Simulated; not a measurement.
# Calculations on CH4NSi

**1. Relaxation**

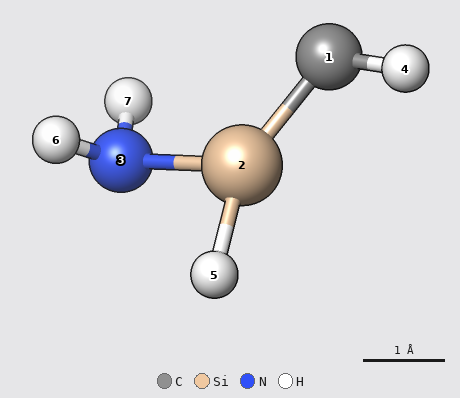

CH$_{4}$NSi (charge −1), before the relaxation. Style: ball-and-stick. Shown at a tilt.

The run was meant to prepare an end point of a later path (torsion) calculation, from a guessed geometry; whether the relaxed structure still is that end point isn't judged here.

The calculation used RKS LDA/def2-SVP.

Input file:
```yaml
crystal:
  periodic: [false, false, false]
  atoms:
    - { symbol: C, position_ang: [-1.20136, -0.9374, -0.87648] }
    - { symbol: Si, position_ang: [-0.29486, 0.40151, -0.27772] }
    - { symbol: "N", position_ang: [1.20783, 0.0447, 0.64334] }
    - { symbol: H, position_ang: [-2.07704, -0.63616, -1.50694] }
    - { symbol: H, position_ang: [-0.15637, 1.91122, -0.11886] }
    - { symbol: H, position_ang: [1.0514, 0.13701, 1.64328] }
    - { symbol: H, position_ang: [1.47041, -0.92089, 0.49339] }
total_charge: -1
basis:
  gaussian: { orbitals: def2-SVP }
hamiltonian:
  xc: lda
relax:
  f_tol: 0.015
  max_steps: 40
output:
  orbitals: {}
```

Command:
```bash
dft run input.yaml --threads 1 --pin off --max-ram 2048MiB --backend cpu --events-out ev --progress --plain --runs-dir out
```

Question: What does the optimiser find from here?

Answer: Over 8 accepted moves (9 points after the start) the energy falls by 8.79 kJ/mol. Largest force component: 0.89 eV/Å at the start, 0.0025 eV/Å at the end. The line search rejected the trial step at point 8 of the run, counted from 0. The atom that moves furthest after the best rigid fit is H6 (0.28 Å). By element the largest moves are H 0.28 Å, C 0.08 Å, N 0.08 Å, Si 0.05 Å. Near-neighbour distances that change, for instance: Si2–H5 1.524 → 1.559 Å, N3–H7 1.012 → 1.033 Å, C1–Si2 1.724 → 1.704 Å, N3–H6 1.016 → 1.030 Å. Bond angles that change, for instance: C1–Si2–H5 148.5° → 142.9°, N3–Si2–H5 93.9° → 98.5°, Si2–N3–H7 109.3° → 106.1°. Among other motions, groups turn about Si2–N3 by about 20°.

Step by step:

| step | E − E(0), kJ/mol | largest force component, eV/Å | note |
| --- | --- | --- | --- |
| 0 | 0.00 | 0.8927 |  |
| 1 | -7.02 | 0.5186 |  |
| 2 | -7.48 | 0.3300 |  |
| 3 | -8.43 | 0.1630 |  |
| 4 | -8.65 | 0.0864 |  |
| 5 | -8.75 | 0.0333 |  |
| 6 | -8.77 | 0.0225 |  |
| 7 | -8.78 | 0.0182 |  |
| 8 | -8.78 | 0.0435 | rejected |
| 9 | -8.79 | 0.0025 |  |

Final geometry:

```xyz
7

C    -1.1669   -0.9155   -0.9485
Si   -0.2847    0.3632   -0.2489
N     1.2404   -0.0141    0.5979
H    -2.0573   -0.6124   -1.5582
H    -0.2934    1.9066   -0.0323
H     1.2508    0.3164    1.5736
H     1.3112   -1.0441    0.6164
```

The end point in the same view:

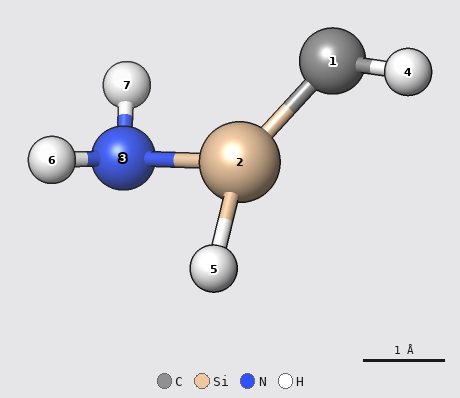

Limits of the set-up: the basis has no diffuse functions, which an anion needs.

**2. Relaxation**

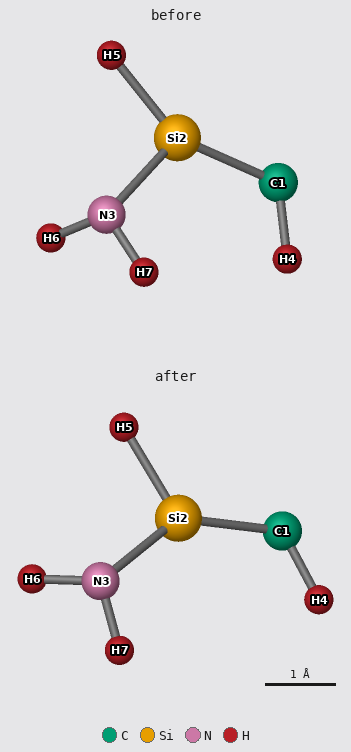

The structure of CH₄NSi (charge −1) before (top) and after (bottom) a relaxation, at one scale.

Style: ball-and-stick. Shown from a free direction.

The run was meant to prepare an end point of a later path (torsion) calculation, from a guessed geometry; whether the relaxed structure still is that end point isn't judged here.

All numbers below come from RKS LDA/def2-SVP. Settings: no spin polarisation; force threshold 0.015 eV/Å; at most 40 steps.

Summarise the run.

H4 moves most after the best rigid fit: 0.56 Å. Largest moves by element: H 0.56 Å, Si 0.28 Å, C 0.21 Å, N 0.18 Å. Among the contacts that change: C1–Si2 1.724 → 1.701 Å, N3–H7 1.012 → 1.031 Å, N3–H6 1.016 → 1.033 Å, Si2–N3 1.798 → 1.807 Å. Bond angles that change, for instance: C1–Si2–H5 148.5° → 120.3°, C1–Si2–N3 117.6° → 140.6°, N3–Si2–H5 93.9° → 99.1°. Among other motions, groups turn about Si2–N3 by about 30°. The energy falls by 13.2 kcal/mol in 10 accepted moves (11 points after the start). The largest force component goes from 1.7 to 0.0025 eV/Å. The line search rejected the trial step at point 10 of the run, counted from 0. The run took about 7 core-seconds on a shared host.

Limits of the set-up: the basis has no diffuse functions, which an anion needs.

**3. Path**

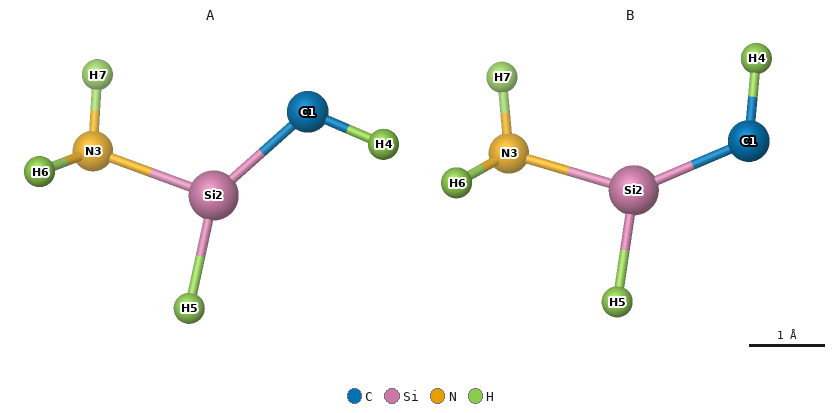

The two relaxed end points of a path for CH₄NSi (charge −1). Style: ball-and-stick. Shown face on.

The calculation used RKS LDA/def2-SVP.

Run with 9 movable images; climbing image; force threshold 0.05 eV/Å; iteration limit 60.

Start:
```xyz
7

C    -1.1658   -0.9150   -0.9502
Si   -0.2845    0.3633   -0.2489
N     1.2398   -0.0143    0.5991
H    -2.0557   -0.6117   -1.5606
H    -0.2937    1.9066   -0.0313
H     1.2492    0.3155    1.5750
H     1.3107   -1.0443    0.6170
```

End:
```xyz
7

C    -1.5977   -0.1831   -1.1683
Si   -0.3098    0.4466   -0.2529
N     1.2114   -0.0839    0.5657
H    -1.6023   -1.2903   -1.3518
H    -0.2387    1.9402    0.0524
H     1.2891    0.2826    1.5287
H     1.2480   -1.1121    0.6263
```

Question: What barrier does the band find between them, and by what path?

Answer: Forward barrier 6.1 kcal/mol, backward barrier 5.5 kcal/mol, with image 5 at the top; the reaction energy is +0.6 kcal/mol. The motion is an in-plane inversion: the angle Si2–C1–H4 opens from 116° to 172° on the way and closes on the other side (117° at the end). No bond forms or breaks between the ends. Bond angles that change up to the highest image, for instance: Si2–C1–H4 115.6° → 172.0°, C1–Si2–N3 118.6° → 131.2°. The band converged in 9 iterations. The largest component of the band force went from 11 to 0.043 eV/Å. The climbing image converged on the top of the path. Its vibrational analysis gives one imaginary mode (464i cm⁻¹), as a transition state must have.

Energies of the converged images:

| image | path (Å) | E (kcal/mol) |
| --- | --- | --- |
| 0 | 0.00 | 0.0 |
| 1 | 0.17 | 0.2 |
| 2 | 0.34 | 1.1 |
| 3 | 0.51 | 3.0 |
| 4 | 0.68 | 5.2 |
| 5 | 0.85 | 6.1 |
| 6 | 1.02 | 5.1 |
| 7 | 1.20 | 2.9 |
| 8 | 1.38 | 1.2 |
| 9 | 1.56 | 0.7 |
| 10 | 1.74 | 0.6 |

The geometry at the top of the path:

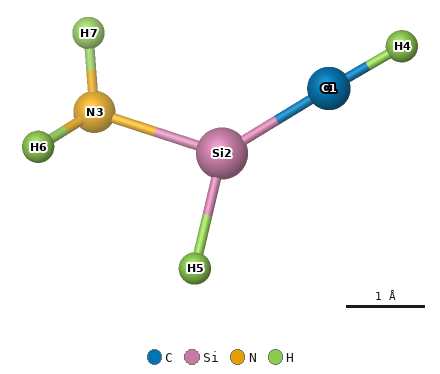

Limits of the set-up: the basis has no diffuse functions, which an anion needs.

The run took about 40 core-seconds on a shared host.
